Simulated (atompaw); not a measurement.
| Quantity | Value |
| --- | --- |
| Element | Ac |
| Generator | atompaw 4.2.0.5 |
| Type | PAW |
| Functional | PBE |
| Relativity | scalar-relativistic |
| Frozen core | [Xe] 4f14 5d10 |
| Valence charge | 11 |
| Reference configuration | 6s2 6p6 6d2 7s1 7p0 |
| Partial waves | 6s (bound): rc 2.60 bohr; 7s (bound): rc 2.75 bohr; 6p (bound): rc 2.20 bohr; 7p (bound, empty): rc 2.90 bohr; 6d (bound): rc 3.00 bohr; 6d channel at 2.4 Ry: rc 3.00 bohr; 5f channel at 0.4 Ry: rc 3.00 bohr |
| Local potential | vpsmatchnc scheme with l = 4 at 0 Ry, radius 2.80 bohr |
| Core correction | smooth core density matched at 1.95 bohr |
| Augmentation charge | besselshape compensation charge, radius 2.95 bohr; PAW radius 3.00 bohr; waves and projectors: custom rrkj vanderbiltortho |

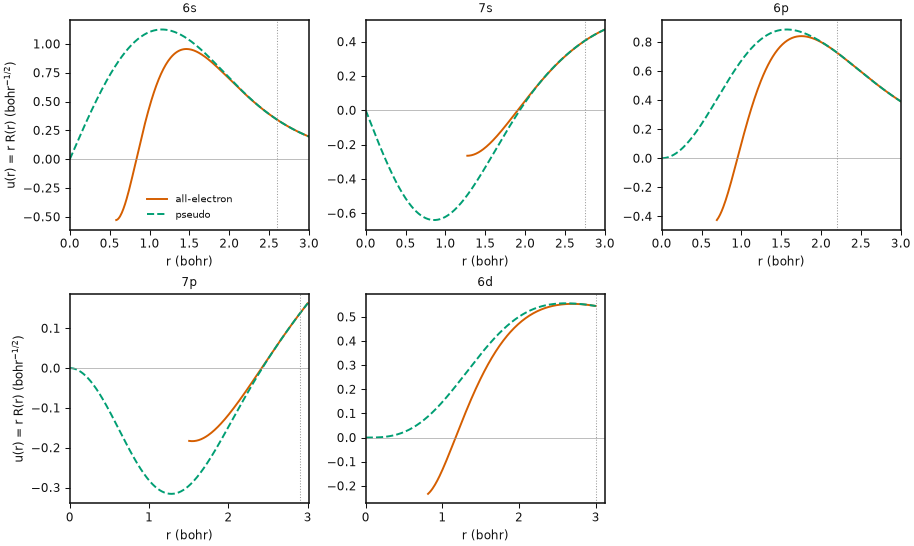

All-electron valence functions (solid) with their pseudo partners (dashed). Dotted lines mark the matching radii. The all-electron curves start outside the innermost oscillations, which aren't drawn.

Pseudo-waves: 6s has no node; 7s has a node at about 1.9 bohr; 6p has no node; 7p has a node at about 2.4 bohr; 6d has no node. A node in 7s and 7p is allowed, since a lower shell of the same l is also in the valence.

* Cutoffs needed: 15 Ry and 21 Ry (the cutoffs, on a coarse ladder, from which the occupation-weighted sum of valence levels, in a spherical-Bessel basis at the reference potential, stays within 10 and 1 mRy of its value at 400 Ry)
* Ghost test: ghost state below the valence levels: s at -68.6 eV (spherical-Bessel basis up to 400 Ry, 20 bohr box)
* Lowest eigenvalue of the overlap operator: 0.074 (p channel)
* Overlap eigenvalues printed by atompaw (projector basis): 0.0547, 0.068, 0.143, 0.509, 102, 155, 1.07e+03
* Share of each valence orbital outside the PAW sphere: 6s 1 %, 7s 85 %, 6p 8 %, 7p 97 %, 6d 61 %

Timing: the atompaw run behind this took 24 s of wall time on one thread (processor not recorded).
